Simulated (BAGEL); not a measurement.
# CH3N (methanimine) at HF/STO-3G (density fitting with qzvpp-jkfit)

What is the energy change on altering one bond length of CH3N (methanimine) at HF/STO-3G (density fitting with qzvpp-jkfit)? 

Program for the calculation: BAGEL 1.2.2.

1 further run of the same task is left out (set aside as unsound or not needed). Runs told in other sessions of the task aren't counted.

## (1) The system as given

CH3N: 5 atoms, total charge 0, spin state singlet. As SMILES, `C=N`. The coordinates come from a PBE0-D4/def2-TZVP relaxation.

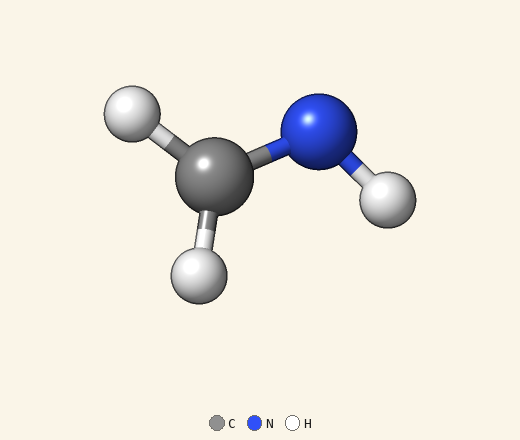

Viewed from a chosen angle; carbon grey, nitrogen blue, hydrogen white.

## (2) A single-point energy at HF/STO-3G (density fitting with qzvpp-jkfit)

calc.json

```json
{ "bagel" : [

{
  "title" : "molecule",
  "basis" : "sto-3g",
  "df_basis" : "qzvpp-jkfit",
  "angstrom" : true,
  "geometry" : [
    { "atom" : "C", "xyz" : [   -0.037200,   -0.386500,    0.038000 ] },
    { "atom" : "N", "xyz" : [    0.623200,    0.654300,   -0.225900 ] },
    { "atom" : "H", "xyz" : [   -1.090200,   -0.400600,    0.342700 ] },
    { "atom" : "H", "xyz" : [    0.457500,   -1.356900,   -0.036200 ] },
    { "atom" : "H", "xyz" : [    0.046700,    1.489800,   -0.118600 ] }
  ]
},
{
  "title" : "hf"
},
{
  "title" : "print",
  "file" : "orbitals.molden",
  "orbitals" : true
}

]}
```

Run with:

```console
$ BAGEL_NUM_THREADS=1 BAGEL calc.json > calc.out
```

Standard output:

```text
* using 1 threads per process

  ===============================================================
  ===============================================================

  *** Geometry ***

  { "atom" : "C", "xyz" : [     -0.070298,     -0.730379,      0.071810 ] },
  { "atom" : "N", "xyz" : [      1.177677,      1.236448,     -0.426889 ] },
  { "atom" : "H", "xyz" : [     -2.060179,     -0.757024,      0.647609 ] },
  { "atom" : "H", "xyz" : [      0.864550,     -2.564169,     -0.068408 ] },
  { "atom" : "H", "xyz" : [      0.088250,      2.815314,     -0.224122 ] },

  Number of auxiliary basis functions:      206

  Since a DF basis is specified, we compute 2- and 3-index integrals:
    o Being stored without compression. Storage requirement is 0.000 GB

  Number of basis functions:       13
  Number of electrons      :       16

    * METHOD: MOLECULE                             0.03

  *** RHF ***

  === Nuclear Repulsion ===
    33.0519171854

      * DIIS with orbital gradients will be used.

  === RHF iteration (sto-3g) ===
      0        -92.76905064          0.03317800           0.00
      1        -92.80713834          0.01838795           0.00
      2        -92.82148432          0.00234866           0.00
      3        -92.82214357          0.00063155           0.00
      4        -92.82219924          0.00010251           0.00
      5        -92.82220058          0.00000929           0.00
      6        -92.82220059          0.00000132           0.00
      7        -92.82220059          0.00000033           0.00
      8        -92.82220059          0.00000006           0.00
      9        -92.82220059          0.00000001           0.00
     10        -92.82220059          0.00000000           0.00
    * SCF iteration converged.

    * Permanent dipole moment:
           (    0.688130,     0.067953,    -0.203254) a.u.

    * METHOD: HF                                   0.04

    * METHOD: PRINT                                0.00

  ===============================================================
```

It took 0.2 s on 1 thread of Arm Neoverse V1, shared host.

## (3) The distorted shape

job.json

```json
{ "bagel" : [

{
  "title" : "molecule",
  "basis" : "sto-3g",
  "df_basis" : "qzvpp-jkfit",
  "angstrom" : "true",
  "geometry" : [
    { "atom" : "C", "xyz" : [   -0.235299,   -0.698706,    0.117161 ] },
    { "atom" : "N", "xyz" : [    0.623200,    0.654300,   -0.225900 ] },
    { "atom" : "H", "xyz" : [   -1.288299,   -0.712806,    0.421861 ] },
    { "atom" : "H", "xyz" : [    0.259401,   -1.669106,    0.042961 ] },
    { "atom" : "H", "xyz" : [    0.046700,    1.489800,   -0.118600 ] }
  ]
},
{
  "title" : "hf"
},
{
  "title" : "print",
  "file" : "orbitals.molden",
  "orbitals" : "true"
}

]}
```

Run with:

```console
$ BAGEL_NUM_THREADS=1 BAGEL job.json > job.out
```

Standard output:

```text
* using 1 threads per process

  ===============================================================
  ===============================================================

  *** Geometry ***

  { "atom" : "C", "xyz" : [     -0.444651,     -1.320363,      0.221402 ] },
  { "atom" : "N", "xyz" : [      1.177677,      1.236448,     -0.426889 ] },
  { "atom" : "H", "xyz" : [     -2.434532,     -1.347008,      0.797202 ] },
  { "atom" : "H", "xyz" : [      0.490197,     -3.154153,      0.081185 ] },
  { "atom" : "H", "xyz" : [      0.088250,      2.815314,     -0.224122 ] },

  Number of auxiliary basis functions:      206

  Since a DF basis is specified, we compute 2- and 3-index integrals:
    o Being stored without compression. Storage requirement is 0.000 GB

  Number of basis functions:       13
  Number of electrons      :       16

    * METHOD: MOLECULE                             0.03

  *** RHF ***

  === Nuclear Repulsion ===
    28.1642360056

      * DIIS with orbital gradients will be used.

  === RHF iteration (sto-3g) ===
      0        -92.55040626          0.05741579           0.00
      1        -92.51474763          0.06925930           0.00
      2        -92.68812172          0.00253399           0.00
      3        -92.68878283          0.00094564           0.00
      4        -92.68895683          0.00070213           0.00
      5        -92.68907767          0.00029310           0.00
      6        -92.68908959          0.00003776           0.00
      7        -92.68908981          0.00000290           0.00
      8        -92.68908981          0.00000127           0.00
      9        -92.68908981          0.00000009           0.00
     10        -92.68908981          0.00000003           0.00
     11        -92.68908981          0.00000001           0.00
     12        -92.68908981          0.00000001           0.00
    * SCF iteration converged.

    * Permanent dipole moment:
           (    0.753679,     0.234892,    -0.233940) a.u.

    * METHOD: HF                                   0.05

    * METHOD: PRINT                                0.00

  ===============================================================
```

It took 0.2 s on 1 thread of Arm Neoverse V1, shared host.

## (4) Summary of results

Level: HF/STO-3G (density fitting with qzvpp-jkfit).

| quantity | value |
| --- | --- |
| first shape: total energy | -92.82220 Eh |
| first shape: dipole moment | 1.83 D |
| first shape: HOMO energy | -9.75 eV |
| first shape: LUMO energy | 8.13 eV |
| first shape: HOMO–LUMO gap | 17.88 eV |
| distorted shape: total energy | -92.68909 Eh |
| distorted shape: dipole moment | 2.09 D |
| distorted shape: HOMO energy | -7.31 eV |
| distorted shape: LUMO energy | 5.12 eV |
| distorted shape: HOMO–LUMO gap | 12.43 eV |
| energy change with the C1–N2 bond stretched from 1.261 to 1.639 Å | 3.622 eV |

In words: With the C1–N2 bond stretched from 1.261 to 1.639 Å the energy rises by 3.62 eV (84 kcal/mol). The first shape isn't relaxed at this level, so the change isn't measured from a minimum. The minimal basis adds a large error of its own.
